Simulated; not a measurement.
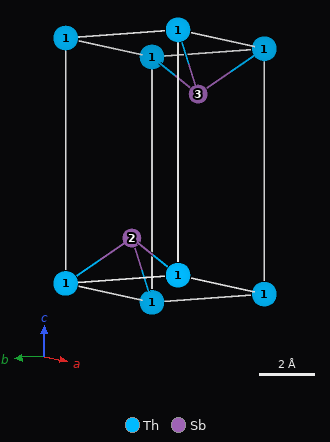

**Figure 1.** The starting structure (ball-and-stick view of the cell of the calculation, seen at an oblique angle; atoms are numbered from 1 in the order of the input). Near neighbours in the crystal (not all of them lie inside the picture): Th has 6 Sb at 3.12 Å; Sb has 3 Th at 3.12 Å.

# Geometry relaxation, with input and output: ThSb2 (part 1 of 2)

The run: geometry relaxation of ThSb2 (P-3m1, 3 atoms in the cell). Method and program: DFT LDA, scalar-relativistic, plane waves, PAW, no spin polarisation.

The structure was built on a prototype by a generator; it need not be a known phase. It belongs to a series of runs on one base structure; here: volume × 1.040. Figures and captions count atoms from 1; the log counts them from 0 in places.

Input:
```yaml
crystal:
  lattice:
    - [4.3357388176, 0.0, 0.0]
    - [-2.1678694088, 3.7548599602, 0.0]
    - [0.0, 0.0, 9.311578667]
  atoms:
    - { symbol: Th, position: [0.0, 0.0, 0.0] }
    - { symbol: Sb, position: [0.3333333333, 0.6666666667, 0.1993926246] }
    - { symbol: Sb, position: [0.6666666667, 0.3333333333, 0.8006073754] }
basis:
  ecutwfc: 420
  ecutrho_ratio: 4
kpoints:
  mp_grid: { grid: [8, 8, 4] }
hamiltonian:
  xc: lda
scf:
  occupations: { method: gaussian, width: 0.05 }
output:
  forces: true
  stress: true
  eigenvalues: true
  write_density: true
  write_potential: true
  elf: true
  volumetric_format: npy
relax:
  f_tol: 0.01
  max_steps: 40
  cell: { stress_tol: 0.1, fix: [volume] }
```

Machine: 4 threads of an Arm (aarch64) CPU, shared host.

Launch command:
```bash
dft run input.yaml --threads 4 --pin off --max-ram 4096MiB --backend cpu --events-out ev --progress --plain --runs-dir out
```

The program's output:
```
Engine: dft, aarch64-unknown-linux-gnu
Pseudopotentials: kind: paw
Pseudopotential: Th, paw, valence charge 12, recommended cutoff 420 eV (normal), Th.paw
Pseudopotential: Sb, paw, valence charge 15, recommended cutoff 420 eV (normal), Sb.paw
Functional definition: SPW92
  exchange = slater_x
  correlation = pw_c
Crystal: 3 atoms, lattice volume = 151.593 Å³
Basis set: ecut = 420 eV, 2965 PW (Γ)
Bands: 26, of which v1, the nominal top of the filled ones, is band 21 counted from 1 (20 counted from 0)
Symmetry: 12 space group operations
Space group: P-3m1 (ITA 164), of the structure as read, at distance tolerance 5.3e-5 Å
k-points: 35 of 256
Non-local potential: Th, projectors of the file, l = 0: 3, l = 1: 2, l = 2: 2, l = 3: 3
Non-local potential: Sb, projectors of the file, l = 0: 2, l = 1: 2, l = 2: 2, l = 3: 2
PAW form: soft (Blöchl's): semilocal exchange-correlation on the pseudo side does not see the compensation charge
PAW frozen core: Th, regenerated for the run's functional, and the local potential with it (the file was generated under x = pbe(κ = 0.804, μ = 0.2195149727645171), c = pbe(β = 0.06672455060314922))
PAW frozen core: Sb, regenerated for the run's functional, and the local potential with it (the file was generated under x = pbe(κ = 0.804, μ = 0.2195149727645171), c = pbe(β = 0.06672455060314922))
PAW one-centre angular grid: Th, 590 points (default); XC on 64 Gauss nodes
PAW one-centre angular grid: Sb, 590 points (default); XC on 64 Gauss nodes
Initial density: superposition of atomic densities (neutral atoms: chi_scale 0, normalization atom), corrected by the library's trained network
Initial wavefunctions: pseudopotential atomic-orbital guess
Functional: x = slater, c = lda
SCF iter   1: F=—  HF=-25543.405220 eV  |F-HF|=—  |Δ(HF+E_count)|=         —  Δρ=4.26e-3  dr2=1.73e-2  ethr=1.77e-3  ⟨swp⟩=6.0  Hψ=3921  notcnv=0
preconditioner: auto → LDOS  [metal: Δε(μ)=0.028 eV  Ē_g=4.832 eV  σ=0.050 eV  W_gap=0.30  n_scr=36 (ndim 8)  ℏωp=11.3 eV  f_vac=0.262  D(μ)=4.92/eV (n_scr^D=36)  β→1.0]
SCF iter   2: F=—  HF=-25543.400097 eV  |F-HF|=—  |Δ(HF+E_count)|=   5.12e-3  Δρ=1.11e-3  dr2=1.60e-3  ethr=4.11e-5  ⟨swp⟩=2.0  Hψ=2080  notcnv=0  defer=21
SCF iter   3: F=—  HF=-25543.399639 eV  |F-HF|=—  |Δ(HF+E_count)|=   4.58e-4  Δρ=3.33e-4  dr2=2.94e-4  ethr=3.81e-6  ⟨swp⟩=2.0  Hψ=1598  notcnv=0  defer=21
SCF iter   4: F=—  HF=-25543.399580 eV  |F-HF|=—  |Δ(HF+E_count)|=   5.93e-5  Δρ=1.34e-4  dr2=3.64e-5  ethr=7.00e-7  ⟨swp⟩=2.0  Hψ=1586  notcnv=0  defer=21
SCF iter   5: F=—  HF=-25543.399568 eV  |F-HF|=—  |Δ(HF+E_count)|=   1.22e-5  Δρ=3.88e-5  dr2=6.30e-6  ethr=8.67e-8  ⟨swp⟩=2.0  Hψ=1586  notcnv=0  defer=21
SCF iter   6: F=—  HF=-25543.399567 eV  |F-HF|=—  |Δ(HF+E_count)|=   7.32e-7  Δρ=1.44e-5  dr2=8.59e-7  ethr=1.50e-8  ⟨swp⟩=3.0  Hψ=1616  notcnv=0  defer=21
SCF iter   7: F=—  HF=-25543.399567 eV  |F-HF|=—  |Δ(HF+E_count)|=   1.12e-7  Δρ=5.34e-6  dr2=1.11e-7  ethr=2.05e-9  ⟨swp⟩=3.0  Hψ=1596  notcnv=0  defer=21
SCF iter   8: F=-25543.399567 eV  HF=-25543.399567 eV  |F-HF|=9.90e-9  |Δ(HF+E_count)|=   1.56e-8  Δρ=1.61e-6  dr2=1.10e-8  ethr=2.38e-10  ⟨swp⟩=13.8  Hψ=6740  notcnv=0
SCF 1 converged in 8 iterations: F = -25543.399567 eV  dr2 = 1.10e-8
  greatest PAW one-centre occupation: 0.998 electrons in one spin orbital (limit 2), on the Sb atom at site 2 (counted from 0), in its partial waves of l = 2
relax step   1: F+E_penalty+E_count = -25543.39956694 eV  Δ(F+E_penalty+E_count) = +0.000e0 eV  max|allowed force component| = 1.685e-1 eV/Å  Δτ_max = 0.0000 Å  P = -1.018 GPa  Ω = 151.593 Å³  fix = [volume]  reactions: volume -1.018 GPa  (8 SCF iters, dr2 threshold 1.00e-7 eV, accepted)
Basis set: ecut = 420 eV, 2977 PW (Γ)
Initial density: handed on by an earlier stage of this run
Initial wavefunctions: those handed on with the density
iter 1 solved again at ethr=7.56e-5 eV; its pass at ethr=3.10e-3 eV (dr2=3.18e-2 eV) is discarded
SCF iter   1: F=—  HF=-25543.409733 eV  |F-HF|=—  |Δ(HF+E_count)|=         —  Δρ=2.00e-3  dr2=3.18e-2  ethr=7.56e-5  ⟨swp⟩=1.4  Hψ=5764  notcnv=0
preconditioner: auto → LDOS  [metal: Δε(μ)=0.003 eV  Ē_g=4.856 eV  σ=0.050 eV  W_gap=0.03  n_scr=36 (ndim 8)  ℏωp=11.3 eV  f_vac=0.273  D(μ)=6.22/eV (n_scr^D=50)  β→1.0]
SCF iter   2: F=—  HF=-25543.405274 eV  |F-HF|=—  |Δ(HF+E_count)|=   4.46e-3  Δρ=1.24e-3  dr2=2.73e-3  ethr=7.56e-5  ⟨swp⟩=2.3  Hψ=1168  notcnv=0
SCF iter   3: F=—  HF=-25543.404946 eV  |F-HF|=—  |Δ(HF+E_count)|=   3.28e-4  Δρ=7.13e-4  dr2=2.63e-3  ethr=6.50e-6  ⟨swp⟩=2.0  Hψ=1739  notcnv=0
SCF iter   4: F=—  HF=-25543.404513 eV  |F-HF|=—  |Δ(HF+E_count)|=   4.34e-4  Δρ=2.79e-4  dr2=1.73e-4  ethr=6.26e-6  ⟨swp⟩=2.0  Hψ=1467  notcnv=0
SCF iter   5: F=—  HF=-25543.404453 eV  |F-HF|=—  |Δ(HF+E_count)|=   5.95e-5  Δρ=9.00e-5  dr2=1.37e-5  ethr=4.13e-7  ⟨swp⟩=2.0  Hψ=1609  notcnv=0
SCF iter   6: F=—  HF=-25543.404450 eV  |F-HF|=—  |Δ(HF+E_count)|=   3.81e-6  Δρ=1.90e-5  dr2=8.09e-7  ethr=3.27e-8  ⟨swp⟩=2.0  Hψ=1467  notcnv=0
SCF iter   7: F=-25543.404449 eV  HF=-25543.404449 eV  |F-HF|=1.98e-8  |Δ(HF+E_count)|=   1.36e-7  Δρ=4.88e-6  dr2=3.78e-8  ethr=7.14e-10  ⟨swp⟩=14.6  Hψ=7902  notcnv=0
SCF 2 converged in 7 iterations: F = -25543.404449 eV  dr2 = 3.78e-8
relax step   2: F+E_penalty+E_count = -25543.40444936 eV  Δ(F+E_penalty+E_count) = -4.882e-3 eV  max|allowed force component| = 1.104e-1 eV/Å  Δτ_max = 0.0576 Å  P = +0.089 GPa  Ω = 151.593 Å³  fix = [volume]  reactions: volume +0.089 GPa  (7 SCF iters, dr2 threshold 3.00e-7 eV, accepted)
iter 1 solved again at ethr=9.70e-6 eV; its pass at ethr=3.10e-3 eV (dr2=4.08e-3 eV) is discarded
SCF iter   1: F=—  HF=-25543.407776 eV  |F-HF|=—  |Δ(HF+E_count)|=         —  Δρ=7.42e-4  dr2=4.40e-3  ethr=9.70e-6  ⟨swp⟩=2.0  Hψ=5109  notcnv=0
preconditioner: auto → LDOS  [metal: Δε(μ)=0.030 eV  Ē_g=4.906 eV  σ=0.050 eV  W_gap=0.31  n_scr=36 (ndim 8)  ℏωp=11.3 eV  f_vac=0.270  D(μ)=5.39/eV (n_scr^D=36)  β→1.0]
SCF iter   2: F=—  HF=-25543.407127 eV  |F-HF|=—  |Δ(HF+E_count)|=   6.50e-4  Δρ=4.17e-4  dr2=3.00e-4  ethr=9.70e-6  ⟨swp⟩=2.0  Hψ=1082  notcnv=0
SCF iter   3: F=—  HF=-25543.407092 eV  |F-HF|=—  |Δ(HF+E_count)|=   3.51e-5  Δρ=2.34e-4  dr2=2.79e-4  ethr=7.15e-7  ⟨swp⟩=2.0  Hψ=1640  notcnv=0
SCF iter   4: F=—  HF=-25543.407040 eV  |F-HF|=—  |Δ(HF+E_count)|=   5.12e-5  Δρ=8.56e-5  dr2=1.53e-5  ethr=6.63e-7  ⟨swp⟩=2.2  Hψ=1511  notcnv=0
SCF iter   5: F=—  HF=-25543.407035 eV  |F-HF|=—  |Δ(HF+E_count)|=   5.21e-6  Δρ=2.66e-5  dr2=1.28e-6  ethr=3.63e-8  ⟨swp⟩=2.0  Hψ=1609  notcnv=0
SCF iter   6: F=-25543.407035 eV  HF=-25543.407035 eV  |F-HF|=4.51e-8  |Δ(HF+E_count)|=   3.67e-7  Δρ=5.89e-6  dr2=7.67e-8  ethr=7.14e-10  ⟨swp⟩=14.3  Hψ=7876  notcnv=0
SCF 3 converged in 6 iterations: F = -25543.407035 eV  dr2 = 7.67e-8
relax step   3: F+E_penalty+E_count = -25543.40703476 eV  Δ(F+E_penalty+E_count) = -2.585e-3 eV  max|allowed force component| = 7.342e-3 eV/Å  Δτ_max = 0.0203 Å  P = -0.298 GPa  Ω = 151.593 Å³  energy of the carried Pulay correction = +1.062e-17 eV  fix = [volume]  reactions: volume -0.298 GPa  (6 SCF iters, dr2 threshold 3.00e-7 eV, accepted)
iter 1 solved again at ethr=3.90e-7 eV; its pass at ethr=3.10e-3 eV (dr2=1.64e-4 eV) is discarded
SCF iter   1: F=—  HF=-25543.407719 eV  |F-HF|=—  |Δ(HF+E_count)|=         —  Δρ=1.85e-4  dr2=1.14e-4  ethr=3.90e-7  ⟨swp⟩=3.0  Hψ=6216  notcnv=0
preconditioner: auto → LDOS  [metal: Δε(μ)=0.029 eV  Ē_g=4.885 eV  σ=0.050 eV  W_gap=0.30  n_scr=36 (ndim 8)  ℏωp=11.3 eV  f_vac=0.271  D(μ)=5.35/eV (n_scr^D=36)  β→1.0]
SCF iter   2: F=—  HF=-25543.407707 eV  |F-HF|=—  |Δ(HF+E_count)|=   1.20e-5  Δρ=6.40e-5  dr2=1.30e-5  ethr=2.71e-7  ⟨swp⟩=2.0  Hψ=1051  notcnv=0
SCF iter   3: F=—  HF=-25543.407703 eV  |F-HF|=—  |Δ(HF+E_count)|=   4.03e-6  Δρ=2.79e-5  dr2=2.97e-6  ethr=3.10e-8  ⟨swp⟩=2.7  Hψ=1479  notcnv=0
SCF iter   4: F=—  HF=-25543.407702 eV  |F-HF|=—  |Δ(HF+E_count)|=   4.78e-7  Δρ=1.36e-5  dr2=3.55e-7  ethr=7.07e-9  ⟨swp⟩=2.0  Hψ=1607  notcnv=0
SCF iter   5: F=—  HF=-25543.407702 eV  |F-HF|=—  |Δ(HF+E_count)|=   1.21e-7  Δρ=4.40e-6  dr2=6.74e-8  ethr=8.44e-10  ⟨swp⟩=2.0  Hψ=1607  notcnv=0
SCF iter   6: F=-25543.407702 eV  HF=-25543.407702 eV  |F-HF|=3.64e-9  |Δ(HF+E_count)|=   1.29e-8  Δρ=1.22e-6  dr2=4.57e-9  ethr=8.83e-11  ⟨swp⟩=10.8  Hψ=6458  notcnv=0
SCF 4 converged in 6 iterations: F = -25543.407702 eV  dr2 = 4.57e-9
relax step   4: F+E_penalty+E_count = -25543.40770211 eV  Δ(F+E_penalty+E_count) = -6.673e-4 eV  max|allowed force component| = 4.720e-3 eV/Å  Δτ_max = 0.0018 Å  P = -0.317 GPa  Ω = 151.593 Å³  energy of the carried Pulay correction = +5.308e-18 eV  fix = [volume]  reactions: volume -0.317 GPa  (6 SCF iters, dr2 threshold 3.71e-8 eV, accepted)
Basis set: ecut = 420 eV, 2955 PW (Γ)
iter 1 solved again at ethr=2.66e-6 eV; its pass at ethr=3.10e-3 eV (dr2=1.12e-3 eV) is discarded
SCF iter   1: F=—  HF=-25543.409199 eV  |F-HF|=—  |Δ(HF+E_count)|=         —  Δρ=7.71e-4  dr2=9.35e-4  ethr=2.66e-6  ⟨swp⟩=2.9  Hψ=6838  notcnv=0
preconditioner: auto → LDOS  [metal: Δε(μ)=0.025 eV  Ē_g=4.879 eV  σ=0.050 eV  W_gap=0.27  n_scr=36 (ndim 8)  ℏωp=11.3 eV  f_vac=0.275  D(μ)=5.03/eV (n_scr^D=36)  β→1.0]
SCF iter   2: F=—  HF=-25543.409151 eV  |F-HF|=—  |Δ(HF+E_count)|=   4.87e-5  Δρ=1.98e-4  dr2=1.66e-4  ethr=2.23e-6  ⟨swp⟩=2.0  Hψ=1122  notcnv=0
SCF iter   3: F=—  HF=-25543.409133 eV  |F-HF|=—  |Δ(HF+E_count)|=   1.78e-5  Δρ=9.07e-5  dr2=1.51e-5  ethr=3.96e-7  ⟨swp⟩=2.0  Hψ=1146  notcnv=0
SCF iter   4: F=—  HF=-25543.409129 eV  |F-HF|=—  |Δ(HF+E_count)|=   4.08e-6  Δρ=2.98e-5  dr2=1.84e-6  ethr=3.61e-8  ⟨swp⟩=2.0  Hψ=1607  notcnv=0
SCF iter   5: F=—  HF=-25543.409128 eV  |F-HF|=—  |Δ(HF+E_count)|=   5.49e-7  Δρ=8.18e-6  dr2=2.65e-7  ethr=4.38e-9  ⟨swp⟩=2.0  Hψ=1608  notcnv=0
SCF iter   6: F=-25543.409128 eV  HF=-25543.409128 eV  |F-HF|=1.45e-8  |Δ(HF+E_count)|=   4.37e-8  Δρ=3.28e-6  dr2=1.98e-8  ethr=6.05e-11  ⟨swp⟩=9.9  Hψ=7215  notcnv=0
SCF 5 converged in 6 iterations: F = -25543.409128 eV  dr2 = 1.98e-8
relax step   5: F+E_penalty+E_count = -25543.40912828 eV  Δ(F+E_penalty+E_count) = -1.426e-3 eV  max|allowed force component| = 2.261e-2 eV/Å  Δτ_max = 0.0010 Å  P = -0.247 GPa  Ω = 151.593 Å³  energy of the carried Pulay correction = +3.185e-17 eV  fix = [volume]  reactions: volume -0.247 GPa  (6 SCF iters, dr2 threshold 2.54e-8 eV, accepted)
iter 1 solved again at ethr=4.59e-7 eV; its pass at ethr=3.10e-3 eV (dr2=1.93e-4 eV) is discarded
SCF iter   1: F=—  HF=-25543.409261 eV  |F-HF|=—  |Δ(HF+E_count)|=         —  Δρ=1.63e-4  dr2=2.16e-4  ethr=4.59e-7  ⟨swp⟩=2.9  Hψ=5729  notcnv=0
preconditioner: auto → LDOS  [metal: Δε(μ)=0.025 eV  Ē_g=4.879 eV  σ=0.050 eV  W_gap=0.27  n_scr=36 (ndim 8)  ℏωp=11.3 eV  f_vac=0.275  D(μ)=5.02/eV (n_scr^D=36)  β→1.0]
SCF iter   2: F=—  HF=-25543.409232 eV  |F-HF|=—  |Δ(HF+E_count)|=   2.91e-5  Δρ=9.16e-5  dr2=1.36e-5  ethr=4.59e-7  ⟨swp⟩=2.0  Hψ=1082  notcnv=0
SCF iter   3: F=—  HF=-25543.409229 eV  |F-HF|=—  |Δ(HF+E_count)|=   3.79e-6  Δρ=5.49e-5  dr2=1.41e-5  ethr=3.25e-8  ⟨swp⟩=2.0  Hψ=1644  notcnv=0
SCF iter   4: F=—  HF=-25543.409226 eV  |F-HF|=—  |Δ(HF+E_count)|=   2.50e-6  Δρ=1.73e-5  dr2=6.49e-7  ethr=3.25e-8  ⟨swp⟩=2.0  Hψ=1607  notcnv=0
SCF iter   5: F=—  HF=-25543.409226 eV  |F-HF|=—  |Δ(HF+E_count)|=   2.04e-7  Δρ=4.95e-6  dr2=4.34e-8  ethr=1.55e-9  ⟨swp⟩=2.0  Hψ=1609  notcnv=0
SCF iter   6: F=-25543.409226 eV  HF=-25543.409226 eV  |F-HF|=2.23e-9  |Δ(HF+E_count)|=   1.16e-8  Δρ=1.23e-6  dr2=3.56e-9  ethr=7.61e-11  ⟨swp⟩=11.3  Hψ=6699  notcnv=0
SCF 6 converged in 6 iterations: F = -25543.409226 eV  dr2 = 3.56e-9
relax step   6: F+E_penalty+E_count = -25543.40922583 eV  Δ(F+E_penalty+E_count) = -9.754e-5 eV  max|allowed force component| = 1.292e-3 eV/Å  Δτ_max = 0.0045 Å  P = -0.156 GPa  Ω = 151.593 Å³  energy of the carried Pulay correction = +3.185e-17 eV  fix = [volume]  reactions: volume -0.156 GPa  (6 SCF iters, dr2 threshold 3.20e-8 eV, accepted)
Initial wavefunctions: pseudopotential atomic-orbital guess (no wavefunctions were taken with the density)
iter 1 solved again at ethr=7.33e-7 eV; its pass at ethr=3.10e-3 eV (dr2=3.08e-4 eV) is discarded
SCF iter   1: F=—  HF=-25543.409223 eV  |F-HF|=—  |Δ(HF+E_count)|=         —  Δρ=2.36e-5  dr2=1.02e-7  ethr=7.33e-7  ⟨swp⟩=3.0  Hψ=6073  notcnv=0
eigensolver tolerance schedule: the retry pair's looser diagonalisation over-reported the residual by 3026.41 of it (diagonalisation noise at 2.52 of the residual, at the tolerance the schedule requests for it); recorded, not acted on — ethr = c·dr2/N_el stays at c = 1.0e-1
preconditioner: auto → LDOS  [metal: Δε(μ)=0.025 eV  Ē_g=4.883 eV  σ=0.050 eV  W_gap=0.27  n_scr=36 (ndim 8)  ℏωp=11.3 eV  f_vac=0.276  D(μ)=5.01/eV (n_scr^D=36)  β→1.0]
SCF iter   2: F=—  HF=-25543.409222 eV  |F-HF|=—  |Δ(HF+E_count)|=   1.14e-6  Δρ=4.50e-6  dr2=2.13e-8  ethr=2.42e-10  ⟨swp⟩=3.5  Hψ=2360  notcnv=0
SCF iter   3: F=—  HF=-25543.409222 eV  |F-HF|=—  |Δ(HF+E_count)|=   1.20e-8  Δρ=1.17e-6  dr2=2.19e-9  ethr=5.07e-11  ⟨swp⟩=2.0  Hψ=1607  notcnv=0
SCF iter   4: F=—  HF=-25543.409222 eV  |F-HF|=—  |Δ(HF+E_count)|=  9.35e-10  Δρ=2.76e-7  dr2=1.91e-10  ethr=5.22e-12  ⟨swp⟩=2.0  Hψ=1608  notcnv=0
SCF iter   5: F=-25543.409222 eV  HF=-25543.409222 eV  |F-HF|=1.46e-11  |Δ(HF+E_count)|=  6.18e-11  Δρ=8.85e-8  dr2=2.23e-11  ethr=1.00e-12  ⟨swp⟩=9.7  Hψ=5193  notcnv=0
SCF 7 converged in 5 iterations: F = -25543.409222 eV  dr2 = 2.23e-11
relax step   7: F+E_penalty+E_count = -25543.40922176 eV  Δ(F+E_penalty+E_count) = +4.065e-6 eV  max|allowed force component| = 1.284e-3 eV/Å  Δτ_max = 0.0000 Å  P = -0.156 GPa  Ω = 151.593 Å³  fix = [volume]  reactions: volume -0.156 GPa  stress off target by 5.88e-4 GPa on what of the cell is left free  SCF on the basis re-selected at this cell (its energy is not comparable with the rows above)  (5 SCF iters)
```

Time and hardware: the LDA fixed-volume relaxation behind this (3 atoms in its input) took 40 s of wall time on 4 threads (processor not recorded). The program was a development build.
